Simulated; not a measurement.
## Run report: C3H6O2, energy and gradient calculation

The run: energy and gradient calculation of C3H6O2, SMILES CCOC=O. Method and program: HF/pcseg-1, UHF.

A bond length was changed on purpose from its optimised value. Figures and captions count atoms from 1; the log counts them from 0 in places.

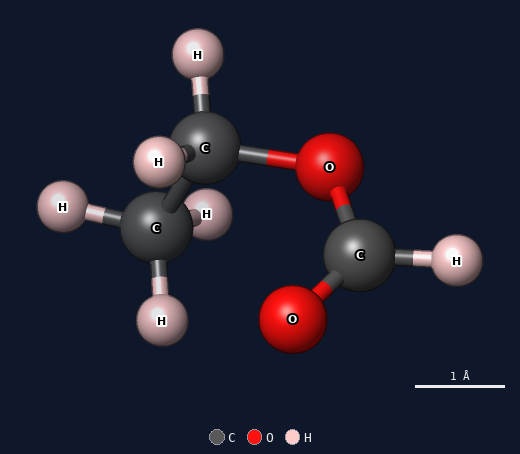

The input geometry (ball-and-stick view, seen at a tilt).

### The input
```yaml
basis:
  gaussian:
    orbitals: pcseg-1.json
crystal:
  periodic: [false, false, false]
  atoms:
    - {symbol: C, position_ang: [-0.245214, -0.525380, 1.226300]}
    - {symbol: C, position_ang: [0.215086, 0.663620, 0.420100]}
    - {symbol: O, position_ang: [-0.436414, 0.711020, -0.861100]}
    - {symbol: C, position_ang: [0.111586, -0.015280, -1.830200]}
    - {symbol: O, position_ang: [1.092586, -0.694680, -1.739100]}
    - {symbol: H, position_ang: [0.210886, -0.495080, 2.218500]}
    - {symbol: H, position_ang: [0.049586, -1.458380, 0.744500]}
    - {symbol: H, position_ang: [-1.384300, -0.515300, 1.354300]}
    - {symbol: H, position_ang: [1.294786, 0.641820, 0.263900]}
    - {symbol: H, position_ang: [-0.060414, 1.603120, 0.899700]}
    - {symbol: H, position_ang: [-0.479914, 0.106620, -2.749700]}
hamiltonian:
  xc: hf
magnetization:
  spin_polarized: true
output: {forces: true}
```

Command:
```bash
dft run molecule.yaml --threads 1 --pin off --max-ram 2610MiB --events-out events.jsonl --progress --plain --runs-dir runs
```

### Log
```
Functional definition: HF
  name "HF"
  exchange = exact_x
  correlation = 0
1047 factors; integrals over basis functions are off by at most 1.3e-3 eV
mean field evaluation 1: about -7254.7871 eV, gradient 2.9e1 eV
mean field evaluation 2: about -7254.9295 eV, gradient 2.9e1 eV
mean field evaluation 4: about -7258.7082 eV, gradient 3.4e0 eV
mean field evaluation 8: about -7258.7858 eV, gradient 1.6e-3 eV
mean field -7258.78582363 eV, -266.7554588368 hartree, gradient 1.3e-5 eV, S^2 0.000000; 0 other end points of the search recorded, 0 dependent functions left out
the calculation of the forces begins
reference -7258.78582363 eV, -266.7554588368 hartree; 20, 20 occupied and 80, 80 virtual orbitals, 1047 factors
Total energy: -7258.78582363 eV, -266.7554588368 hartree
Atom 0 at    -0.245214    -0.525380     1.226300 Å, force    -1.577778    -0.161385     0.254809 eV/Å
Atom 1 at     0.215086     0.663620     0.420100 Å, force     0.038497     0.373342     0.059134 eV/Å
Atom 2 at    -0.436414     0.711020    -0.861100 Å, force     0.813750    -0.678499    -0.254060 eV/Å
Atom 3 at     0.111586    -0.015280    -1.830200 Å, force     0.511042    -0.324005     0.059971 eV/Å
Atom 4 at     1.092586    -0.694680    -1.739100 Å, force    -1.437321     0.984680    -0.100061 eV/Å
Atom 5 at     0.210886    -0.495080     2.218500 Å, force    -0.122165    -0.001593    -0.182871 eV/Å
Atom 6 at     0.049586    -1.458380     0.744500 Å, force    -0.123046     0.181025     0.130511 eV/Å
Atom 7 at    -1.384300    -0.515300     1.354300 Å, force     1.859029    -0.017579    -0.215844 eV/Å
Atom 8 at     1.294786     0.641820     0.263900 Å, force    -0.374849     0.048295     0.064333 eV/Å
Atom 9 at    -0.060414     1.603120     0.899700 Å, force     0.078711    -0.281918    -0.159667 eV/Å
Atom 10 at    -0.479914     0.106620    -2.749700 Å, force     0.334129    -0.122362     0.343745 eV/Å
Dipole moment:    -0.258231     0.237618     0.240640 e Å
```

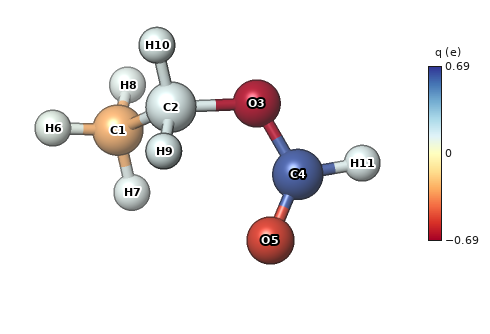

Mulliken charges, as the colour of each atom (ball-and-stick view, seen at a tilt; atoms are numbered from 1 in the order of the input). By element: C −0.28 to +0.62, O −0.65 to −0.52 and H +0.10 to +0.12 e.

### Key numbers

| quantity | value |
| --- | --- |
| outcome | converged |
| total energy | −266.755459 hartree |
| basis functions | 100 |
| largest force | 1.872 eV/Å |
| SCF solution under orbital rotations | stable |
| dipole moment | 2.04 D |
| hardware | 1 thread of Arm Neoverse V1, 24 GiB of memory available, shared host |
| wall time | 2.4 s |
| peak memory | 0.21 GiB |
